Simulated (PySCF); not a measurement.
**C4H4F2: core binding energies at several levels of theory**

Aim: compute the core binding energies of C4H4F2 (`C=CC=C(F)F`) at several levels, and see how far they spread and what each costs.

Programs: PySCF 2.14.0, with density-fitted response routines of our own. Each step states its level of theory. These are calculated values for one molecule in the gas phase, unless marked as measured. Atoms count from 0, in the outputs and in this text.

## 1. Starting geometry

10 atoms, charge 0, multiplicity 1; geometry from: GFN2-xTB. The atoms were then displaced at random by about 0.01 Å, so the start is not that level's minimum.

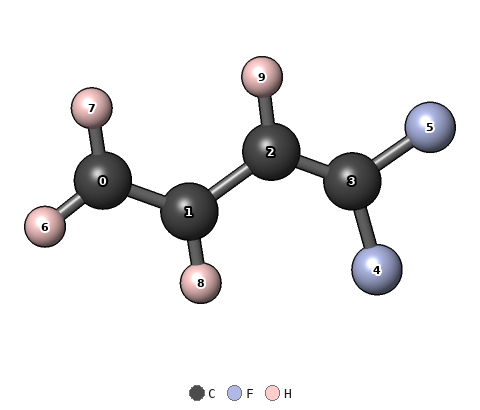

As it starts; carbon dark grey, fluorine light blue, hydrogen pink, atoms numbered; sticks join atoms by distance.

## 2. Relaxing the molecule at PBE0-D3(BJ)/def2-SVP

Job settings and geometry (Å):

```
{"job": {"xc": "PBE0", "basis": "def2-SVP", "d3": "d3bj", "grid": 1, "shake": 0.01, "kind": "geom"}, "charge": 0, "multiplicity": 1}
C      1.863100    -0.340180     0.082150
C      0.594770    -0.253260    -0.389800
C     -0.531250     0.235470     0.389980
C     -1.720750     0.311490    -0.059710
F     -2.160780    -0.051970    -1.281300
F     -2.796130     0.756860     0.643100
H      2.663590    -0.682850    -0.525350
H      2.102340     0.001220     1.075280
H      0.367290    -0.557750    -1.376460
H     -0.331750     0.560040     1.421050
```

Command:

```bash
$ OMP_NUM_THREADS=1 python probes_run.py task.json out
```

This one command runs all jobs of the session in turn.

The program printed:

```text
step   0  E = -353.82359246  max force = 0.121507
step   1  E = -353.83095725  max force = 0.020355
step   2  E = -353.83317295  max force = 0.008633
step   3  E = -353.83359255  max force = 0.003791
step   4  E = -353.83361799  max force = 0.003038
step   5  E = -353.83370420  max force = 0.000482
step   6  E = -353.83369879  max force = 0.001085
step   7  E = -353.83370851  max force = 0.000299
optimisation converged
```

Run time: 23 s. Hardware: 1 thread of Arm Neoverse V2, shared host; peak memory 0.42 GiB.

Along the way:

```
step  energy from step 0 (eV)  largest force component (eV/Å)
   0                   0.0000                          6.2481
   1                  -0.2004                          1.0467
   2                  -0.2607                          0.4439
   3                  -0.2721                          0.1949
   4                  -0.2728                          0.1562
   5                  -0.2752                          0.0248
   6                  -0.2750                          0.0558
   7                  -0.2753                          0.0154
```

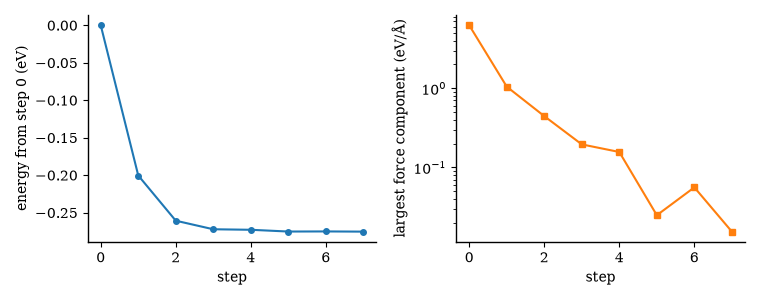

Energy and force, step by step.

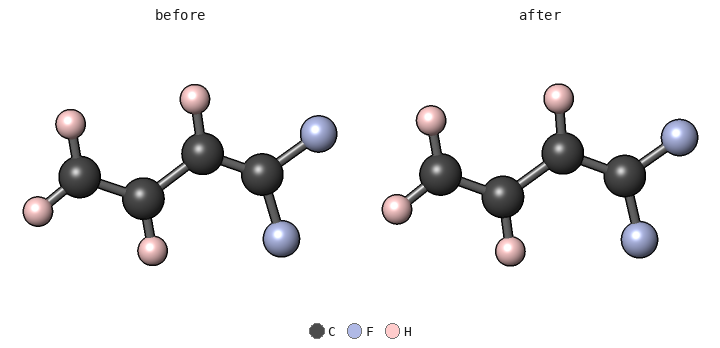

Before and after, at one scale.

Distances of close pairs at the start and the end, largest changes first:

```
 bond  before (Å)  after (Å)  change (Å)
C2–C3       1.274      1.335      +0.061
C3–F5       1.360      1.309      -0.050
C1–H8       1.057      1.095      +0.038
C3–F4       1.348      1.310      -0.038
C0–H6       1.062      1.092      +0.030
C0–H7       1.077      1.094      +0.017
C0–C1       1.356      1.340      -0.016
C2–H9       1.099      1.092      -0.007
```

The end geometry stands in the next job.

```
                         at the end point                value
  point group (found at 0.08 Å tolerance)                   Cs
rotational constants (GHz, main isotopes)  9.834, 1.953, 1.629
                        dipole moment (D)                 0.80
```

## 3. Core-electron binding energies: SCAN, X2C

Job settings and geometry (Å):

```
{"job": {"kind": "xps"}, "charge": 0, "multiplicity": 1}
C      1.859401    -0.312986     0.118452
C      0.611069    -0.248021    -0.364809
C     -0.527412     0.240200     0.389288
C     -1.768369     0.301396    -0.098042
F     -2.119960    -0.072303    -1.303912
F     -2.807150     0.742716     0.565390
H      2.685310    -0.686094    -0.490682
H      2.094341     0.004756     1.138712
H      0.415464    -0.576182    -1.391229
H     -0.393681     0.584974     1.416469
```

With the program's defaults for keys left out, this is: delta-SCF UKS SCAN, pcX-2 on the ionised atom, pcseg-1 elsewhere, spin-free X2C.

The program printed:

```text
ground state, core basis on atom 0 (C), 135 functions
  cycle   1  E = -354.41744291  |g| = 6.95e-01
  cycle   2  E = -354.09962376  |g| = 1.29e+00
  cycle   3  E = -354.50627137  |g| = 2.46e-01
  cycle   4  E = -354.52271759  |g| = 8.23e-02
  cycle   5  E = -354.52397168  |g| = 3.83e-02
  cycle   6  E = -354.52430713  |g| = 7.99e-03
  cycle   7  E = -354.52431316  |g| = 6.24e-03
  cycle   8  E = -354.52432335  |g| = 6.83e-04
  cycle   9  E = -354.52432287  |g| = 2.61e-04
  E(ground) = -354.52357907 Eh
hole in C 1s of atom 0
  cycle   1  E = -343.27579416  |g| = 1.51e+00
  cycle   2  E = -342.25220030  |g| = 1.95e+00
  cycle   3  E = -343.70900669  |g| = 5.23e-01
  cycle   4  E = -343.78075128  |g| = 3.64e-01
  cycle   5  E = -343.85751714  |g| = 1.08e-01
  cycle   6  E = -343.86251337  |g| = 4.27e-02
  cycle   7  E = -343.86336627  |g| = 1.35e-02
  cycle   8  E = -343.86343383  |g| = 6.84e-03
  cycle   9  E = -343.86345762  |g| = 2.12e-03
  cycle  10  E = -343.86346256  |g| = 1.64e-03
  cycle  11  E = -343.86346554  |g| = 6.30e-04
  cycle  12  E = -343.86346533  |g| = 4.11e-04
  E(ion) = -343.86307713 Eh   <S^2> = 0.7855   hole on atom = 1.000   binding energy = 290.087 eV
ground state, core basis on atom 1 (C), 135 functions
  cycle   1  E = -354.52486708  |g| = 6.19e-02
  cycle   2  E = -354.52400074  |g| = 6.20e-02
  cycle   3  E = -354.52455560  |g| = 4.25e-02
  cycle   4  E = -354.52507252  |g| = 8.69e-03
  cycle   5  E = -354.52509547  |g| = 1.94e-03
  cycle   6  E = -354.52509490  |g| = 4.94e-04
  E(ground) = -354.52441369 Eh
hole in C 1s of atom 1
  cycle   1  E = -343.25629862  |g| = 1.51e+00
  cycle   2  E = -342.46113834  |g| = 1.90e+00
  cycle   3  E = -343.72083217  |g| = 4.86e-01
  cycle   4  E = -343.77978416  |g| = 3.09e-01
  cycle   5  E = -343.82258691  |g| = 9.71e-02
  cycle   6  E = -343.82657352  |g| = 4.91e-02
  cycle   7  E = -343.82799191  |g| = 2.11e-02
  cycle   8  E = -343.82835352  |g| = 8.85e-03
  cycle   9  E = -343.82851116  |g| = 8.06e-03
  cycle  10  E = -343.82864658  |g| = 5.89e-03
  cycle  11  E = -343.82879795  |g| = 3.44e-03
  cycle  12  E = -343.82881058  |g| = 1.49e-03
  cycle  13  E = -343.82881908  |g| = 1.39e-03
  cycle  14  E = -343.82881996  |g| = 5.82e-04
  cycle  15  E = -343.82882090  |g| = 2.07e-04
  E(ion) = -343.82815629 Eh   <S^2> = 0.8643   hole on atom = 1.000   binding energy = 291.060 eV
ground state, core basis on atom 2 (C), 135 functions
  cycle   1  E = -354.52584367  |g| = 6.01e-02
  cycle   2  E = -354.52537391  |g| = 4.72e-02
  cycle   3  E = -354.52538225  |g| = 4.51e-02
  cycle   4  E = -354.52596908  |g| = 9.13e-03
  cycle   5  E = -354.52599396  |g| = 8.71e-04
  cycle   6  E = -354.52599329  |g| = 3.59e-04
  E(ground) = -354.52552061 Eh
hole in C 1s of atom 2
  cycle   1  E = -343.25743951  |g| = 1.51e+00
  cycle   2  E = -342.36772215  |g| = 1.97e+00
  cycle   3  E = -343.68749358  |g| = 5.76e-01
  cycle   4  E = -343.78365493  |g| = 3.22e-01
  cycle   5  E = -343.82230836  |g| = 9.14e-02
  cycle   6  E = -343.82499441  |g| = 4.74e-02
  cycle   7  E = -343.82632219  |g| = 1.44e-02
  cycle   8  E = -343.82651051  |g| = 6.43e-03
  cycle   9  E = -343.82660133  |g| = 4.83e-03
  cycle  10  E = -343.82666516  |g| = 4.68e-03
  cycle  11  E = -343.82674983  |g| = 3.10e-03
  cycle  12  E = -343.82682485  |g| = 1.97e-03
  cycle  13  E = -343.82684779  |g| = 1.25e-03
  cycle  14  E = -343.82685102  |g| = 9.64e-04
  cycle  15  E = -343.82685085  |g| = 3.58e-04
  E(ion) = -343.82737082 Eh   <S^2> = 0.8235   hole on atom = 1.000   binding energy = 291.111 eV
ground state, core basis on atom 3 (C), 135 functions
  cycle   1  E = -354.53356570  |g| = 6.07e-02
  cycle   2  E = -354.53341122  |g| = 3.74e-02
  cycle   3  E = -354.53344300  |g| = 3.51e-02
  cycle   4  E = -354.53367397  |g| = 5.15e-03
  cycle   5  E = -354.53367908  |g| = 1.19e-03
  cycle   6  E = -354.53367759  |g| = 3.79e-04
  E(ground) = -354.53310149 Eh
hole in C 1s of atom 3
  cycle   1  E = -343.10878565  |g| = 1.51e+00
  cycle   2  E = -337.05099435  |g| = 3.30e+00
  cycle   3  E = -342.63191106  |g| = 1.30e+00
  cycle   4  E = -343.58343913  |g| = 5.04e-01
  cycle   5  E = -343.66702151  |g| = 2.13e-01
  cycle   6  E = -343.68329362  |g| = 9.79e-02
  cycle   7  E = -343.68730404  |g| = 4.21e-02
  cycle   8  E = -343.68811407  |g| = 1.67e-02
  cycle   9  E = -343.68831883  |g| = 6.36e-03
  cycle  10  E = -343.68839068  |g| = 5.50e-03
  cycle  11  E = -343.68845940  |g| = 3.68e-03
  cycle  12  E = -343.68850430  |g| = 3.01e-03
  cycle  13  E = -343.68853224  |g| = 1.96e-03
  cycle  14  E = -343.68854202  |g| = 6.41e-04
  cycle  15  E = -343.68854224  |g| = 3.47e-04
  E(ion) = -343.68947467 Eh   <S^2> = 0.8427   hole on atom = 1.000   binding energy = 295.070 eV
ground state, core basis on atom 4 (F), 135 functions
  cycle   1  E = -354.56844444  |g| = 1.22e-01
  cycle   2  E = -354.56704386  |g| = 9.87e-02
  cycle   3  E = -354.56748688  |g| = 8.00e-02
  cycle   4  E = -354.56876014  |g| = 1.87e-02
  cycle   5  E = -354.56885239  |g| = 1.25e-03
  cycle   6  E = -354.56885338  |g| = 7.91e-04
  cycle   7  E = -354.56885243  |g| = 1.73e-04
  E(ground) = -354.56958721 Eh
hole in F 1s of atom 4
  cycle   1  E = -328.15815078  |g| = 2.58e+00
  cycle   2  E = -326.18361282  |g| = 2.68e+00
  cycle   3  E = -327.55581715  |g| = 1.50e+00
  cycle   4  E = -328.89590383  |g| = 5.39e-01
  cycle   5  E = -328.98821084  |g| = 3.27e-01
  cycle   6  E = -329.04125802  |g| = 1.54e-01
  cycle   7  E = -329.05309260  |g| = 2.82e-02
  cycle   8  E = -329.05340864  |g| = 1.66e-02
  cycle   9  E = -329.05350648  |g| = 3.83e-03
  cycle  10  E = -329.05351264  |g| = 2.83e-03
  cycle  11  E = -329.05351855  |g| = 1.15e-03
  cycle  12  E = -329.05352243  |g| = 1.02e-03
  cycle  13  E = -329.05352821  |g| = 9.87e-04
  cycle  14  E = -329.05354408  |g| = 9.00e-04
  cycle  15  E = -329.05355974  |g| = 8.01e-04
  cycle  16  E = -329.05356568  |g| = 6.71e-04
  cycle  17  E = -329.05357584  |g| = 3.82e-04
  E(ion) = -329.06081210 Eh   <S^2> = 0.7672   hole on atom = 1.000   binding energy = 694.129 eV
ground state, core basis on atom 5 (F), 135 functions
  cycle   1  E = -354.56751604  |g| = 1.49e-01
  cycle   2  E = -354.56402682  |g| = 1.78e-01
  cycle   3  E = -354.56856821  |g| = 5.12e-02
  cycle   4  E = -354.56895323  |g| = 1.23e-02
  cycle   5  E = -354.56898538  |g| = 2.65e-03
  cycle   6  E = -354.56898888  |g| = 7.85e-04
  cycle   7  E = -354.56898742  |g| = 1.77e-04
  E(ground) = -354.56991299 Eh
hole in F 1s of atom 5
  cycle   1  E = -328.15755475  |g| = 2.58e+00
  cycle   2  E = -326.07914925  |g| = 2.70e+00
  cycle   3  E = -327.52013100  |g| = 1.52e+00
  cycle   4  E = -328.91682895  |g| = 5.06e-01
  cycle   5  E = -328.97709528  |g| = 3.57e-01
  cycle   6  E = -329.04365397  |g| = 1.47e-01
  cycle   7  E = -329.05442531  |g| = 2.31e-02
  cycle   8  E = -329.05463591  |g| = 1.48e-02
  cycle   9  E = -329.05473319  |g| = 2.53e-03
  cycle  10  E = -329.05473780  |g| = 1.03e-03
  cycle  11  E = -329.05474014  |g| = 7.96e-04
  cycle  12  E = -329.05474211  |g| = 7.57e-04
  cycle  13  E = -329.05474539  |g| = 7.24e-04
  cycle  14  E = -329.05475147  |g| = 6.16e-04
  cycle  15  E = -329.05476077  |g| = 4.60e-04
  E(ion) = -329.06257681 Eh   <S^2> = 0.7604   hole on atom = 1.000   binding energy = 694.090 eV
```

It took 27 s on 1 thread of Arm Neoverse V2, shared host; peak memory 0.44 GiB.

Binding energies by hole, beside the orbital energy of the ground state; the difference holds orbital relaxation and, for a density functional, its self-interaction error:

```
     hole  stands for                      environment          ΔSCF (eV)  −ε (eV)   ⟨S²⟩
C1s on C0          C0             terminal =CH2 carbon             290.09    273.7  0.786
C1s on C1          C1                        alkene CH  291.06 (doubtful)    274.3  0.864
C1s on C2          C2                        alkene CH             291.11    274.3  0.823
C1s on C3          C3  fully substituted alkene carbon             295.07    278.5  0.843
F1s on F4          F4                 vinylic fluorine             694.13    668.3  0.767
F1s on F5          F5                 vinylic fluorine             694.09    668.3  0.760
```

Doubtful: the ion did not converge, its hole moved, or its ⟨S²⟩ is well above 0.75.

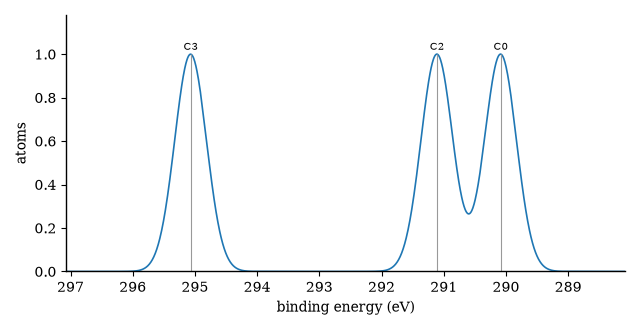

The C1s photoelectron lines, weighted by the number of atoms. Only 3 of the 4 C atoms are covered by sound results. Lines are broadened to a width of 0.60 eV (Gaussian).

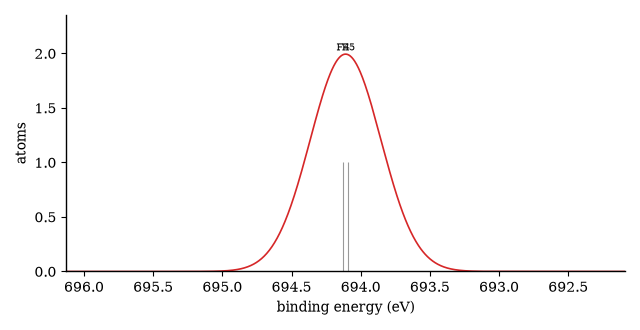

The F1s photoelectron lines, weighted by the number of atoms. Lines are broadened to a width of 0.60 eV (Gaussian).

## 4. Core-electron binding energies: B3LYP, X2C

The job, as its differences from that of step 3:

```diff
@@ -1,2 +1,2 @@
-{"job": {"kind": "xps"}, "charge": 0, "multiplicity": 1}
+{"job": {"kind": "xps", "xc": "B3LYP"}, "charge": 0, "multiplicity": 1}
 C      1.859401    -0.312986     0.118452
```

With the program's defaults for keys left out, this is: delta-SCF UKS B3LYP, pcX-2 on the ionised atom, pcseg-1 elsewhere, spin-free X2C.

The program printed:

```text
ground state, core basis on atom 0 (C), 135 functions
  cycle   1  E = -354.54283464  |g| = 7.05e-01
  cycle   2  E = -354.30509981  |g| = 1.22e+00
  cycle   3  E = -354.64654173  |g| = 1.36e-01
  cycle   4  E = -354.65034596  |g| = 7.25e-02
  cycle   5  E = -354.65145702  |g| = 1.81e-02
  cycle   6  E = -354.65153047  |g| = 4.26e-03
  cycle   7  E = -354.65153510  |g| = 2.05e-03
  cycle   8  E = -354.65153472  |g| = 2.54e-04
  E(ground) = -354.65141204 Eh
hole in C 1s of atom 0
  cycle   1  E = -343.40488474  |g| = 1.51e+00
  cycle   2  E = -342.56724899  |g| = 1.89e+00
  cycle   3  E = -343.89290735  |g| = 4.12e-01
  cycle   4  E = -343.94447432  |g| = 2.64e-01
  cycle   5  E = -343.98222231  |g| = 6.80e-02
  cycle   6  E = -343.98414383  |g| = 1.91e-02
  cycle   7  E = -343.98432118  |g| = 5.66e-03
  cycle   8  E = -343.98433942  |g| = 2.98e-03
  cycle   9  E = -343.98434739  |g| = 1.16e-03
  cycle  10  E = -343.98435004  |g| = 9.81e-04
  cycle  11  E = -343.98435052  |g| = 1.79e-04
  E(ion) = -343.98425243 Eh   <S^2> = 0.7703   hole on atom = 1.000   binding energy = 290.268 eV
ground state, core basis on atom 1 (C), 135 functions
  cycle   1  E = -354.65214081  |g| = 4.35e-02
  cycle   2  E = -354.65201292  |g| = 2.83e-02
  cycle   3  E = -354.65206862  |g| = 2.38e-02
  cycle   4  E = -354.65221190  |g| = 3.23e-03
  cycle   5  E = -354.65221504  |g| = 4.39e-04
  E(ground) = -354.65197144 Eh
hole in C 1s of atom 1
  cycle   1  E = -343.38872171  |g| = 1.52e+00
  cycle   2  E = -342.74202905  |g| = 1.83e+00
  cycle   3  E = -343.88035575  |g| = 3.95e-01
  cycle   4  E = -343.92239332  |g| = 2.32e-01
  cycle   5  E = -343.94889210  |g| = 5.23e-02
  cycle   6  E = -343.95024944  |g| = 1.79e-02
  cycle   7  E = -343.95042973  |g| = 6.77e-03
  cycle   8  E = -343.95047968  |g| = 3.23e-03
  cycle   9  E = -343.95051634  |g| = 2.41e-03
  cycle  10  E = -343.95053534  |g| = 1.40e-03
  cycle  11  E = -343.95054528  |g| = 4.32e-04
  E(ion) = -343.95039803 Eh   <S^2> = 0.7815   hole on atom = 1.000   binding energy = 291.205 eV
ground state, core basis on atom 2 (C), 135 functions
  cycle   1  E = -354.65261971  |g| = 4.32e-02
  cycle   2  E = -354.65259513  |g| = 1.91e-02
  cycle   3  E = -354.65261024  |g| = 1.72e-02
  cycle   4  E = -354.65267294  |g| = 3.93e-03
  cycle   5  E = -354.65267757  |g| = 4.62e-04
  E(ground) = -354.65251919 Eh
hole in C 1s of atom 2
  cycle   1  E = -343.38893983  |g| = 1.52e+00
  cycle   2  E = -342.69603716  |g| = 1.87e+00
  cycle   3  E = -343.86829598  |g| = 4.45e-01
  cycle   4  E = -343.92543701  |g| = 2.46e-01
  cycle   5  E = -343.94798987  |g| = 5.43e-02
  cycle   6  E = -343.94910741  |g| = 2.06e-02
  cycle   7  E = -343.94933934  |g| = 6.01e-03
  cycle   8  E = -343.94936966  |g| = 2.11e-03
  cycle   9  E = -343.94938271  |g| = 1.14e-03
  cycle  10  E = -343.94938656  |g| = 9.84e-04
  cycle  11  E = -343.94938784  |g| = 2.92e-04
  E(ion) = -343.94928519 Eh   <S^2> = 0.7688   hole on atom = 1.000   binding energy = 291.250 eV
ground state, core basis on atom 3 (C), 135 functions
  cycle   1  E = -354.66009259  |g| = 5.49e-02
  cycle   2  E = -354.65953241  |g| = 6.20e-02
  cycle   3  E = -354.66029884  |g| = 1.86e-02
  cycle   4  E = -354.66037364  |g| = 7.67e-03
  cycle   5  E = -354.66038827  |g| = 5.79e-04
  cycle   6  E = -354.66038910  |g| = 2.71e-04
  E(ground) = -354.66005918 Eh
hole in C 1s of atom 3
  cycle   1  E = -343.24130641  |g| = 1.52e+00
  cycle   2  E = -340.67083580  |g| = 2.74e+00
  cycle   3  E = -343.63242972  |g| = 5.33e-01
  cycle   4  E = -343.65626509  |g| = 5.00e-01
  cycle   5  E = -343.81013938  |g| = 8.96e-02
  cycle   6  E = -343.81267819  |g| = 4.15e-02
  cycle   7  E = -343.81350876  |g| = 1.77e-02
  cycle   8  E = -343.81364753  |g| = 4.40e-03
  cycle   9  E = -343.81366796  |g| = 1.93e-03
  cycle  10  E = -343.81368500  |g| = 1.06e-03
  cycle  11  E = -343.81368760  |g| = 7.99e-04
  cycle  12  E = -343.81368893  |g| = 2.03e-04
  E(ion) = -343.81336711 Eh   <S^2> = 0.7822   hole on atom = 1.000   binding energy = 295.154 eV
ground state, core basis on atom 4 (F), 135 functions
  cycle   1  E = -354.70088831  |g| = 8.56e-02
  cycle   2  E = -354.70058049  |g| = 6.11e-02
  cycle   3  E = -354.70090465  |g| = 3.84e-02
  cycle   4  E = -354.70110727  |g| = 3.05e-03
  cycle   5  E = -354.70110885  |g| = 9.39e-04
  cycle   6  E = -354.70110963  |g| = 2.15e-04
  E(ground) = -354.70068360 Eh
hole in F 1s of atom 4
  cycle   1  E = -328.30218955  |g| = 2.60e+00
  cycle   2  E = -327.51797256  |g| = 2.40e+00
  cycle   3  E = -328.68105871  |g| = 9.38e-01
  cycle   4  E = -329.07171389  |g| = 5.06e-01
  cycle   5  E = -329.20015501  |g| = 9.93e-02
  cycle   6  E = -329.20190581  |g| = 8.38e-02
  cycle   7  E = -329.20550753  |g| = 9.58e-03
  cycle   8  E = -329.20554120  |g| = 5.75e-03
  cycle   9  E = -329.20555513  |g| = 1.41e-03
  cycle  10  E = -329.20555678  |g| = 6.77e-04
  cycle  11  E = -329.20555699  |g| = 3.37e-04
  E(ion) = -329.20501346 Eh   <S^2> = 0.7547   hole on atom = 1.000   binding energy = 693.773 eV
ground state, core basis on atom 5 (F), 135 functions
  cycle   1  E = -354.70057231  |g| = 1.02e-01
  cycle   2  E = -354.69950023  |g| = 1.07e-01
  cycle   3  E = -354.70112301  |g| = 3.00e-02
  cycle   4  E = -354.70125855  |g| = 4.95e-03
  cycle   5  E = -354.70126301  |g| = 1.08e-03
  cycle   6  E = -354.70126365  |g| = 3.58e-04
  E(ground) = -354.70102973 Eh
hole in F 1s of atom 5
  cycle   1  E = -328.30311384  |g| = 2.60e+00
  cycle   2  E = -326.35885922  |g| = 2.69e+00
  cycle   3  E = -327.97130552  |g| = 1.39e+00
  cycle   4  E = -329.12339115  |g| = 4.23e-01
  cycle   5  E = -329.16876926  |g| = 2.61e-01
  cycle   6  E = -329.20151082  |g| = 1.01e-01
  cycle   7  E = -329.20652367  |g| = 9.26e-03
  cycle   8  E = -329.20655697  |g| = 5.53e-03
  cycle   9  E = -329.20656811  |g| = 1.01e-03
  cycle  10  E = -329.20656833  |g| = 4.61e-04
  E(ion) = -329.20631651 Eh   <S^2> = 0.7547   hole on atom = 1.000   binding energy = 693.746 eV
```

Run time: 29 s. Hardware: 1 thread of Arm Neoverse V2, shared host; peak memory 0.51 GiB.

Binding energies by hole, beside the orbital energy of the ground state; the difference holds orbital relaxation and, for a density functional, its self-interaction error:

```
     hole  stands for                      environment  ΔSCF (eV)  −ε (eV)   ⟨S²⟩
C1s on C0          C0             terminal =CH2 carbon     290.27    277.1  0.770
C1s on C1          C1                        alkene CH     291.20    277.6  0.782
C1s on C2          C2                        alkene CH     291.25    277.6  0.769
C1s on C3          C3  fully substituted alkene carbon     295.15    281.8  0.782
F1s on F4          F4                 vinylic fluorine     693.77    673.7  0.755
F1s on F5          F5                 vinylic fluorine     693.75    673.6  0.755
```

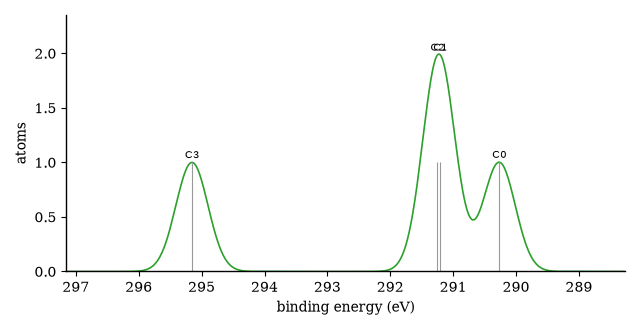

The C1s photoelectron lines, weighted by the number of atoms. Lines are broadened to a width of 0.60 eV (Gaussian).

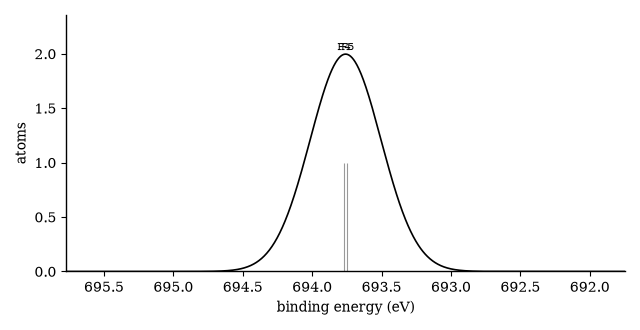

The F1s photoelectron lines, weighted by the number of atoms. Lines are broadened to a width of 0.60 eV (Gaussian).

[end of part 1 of 4]
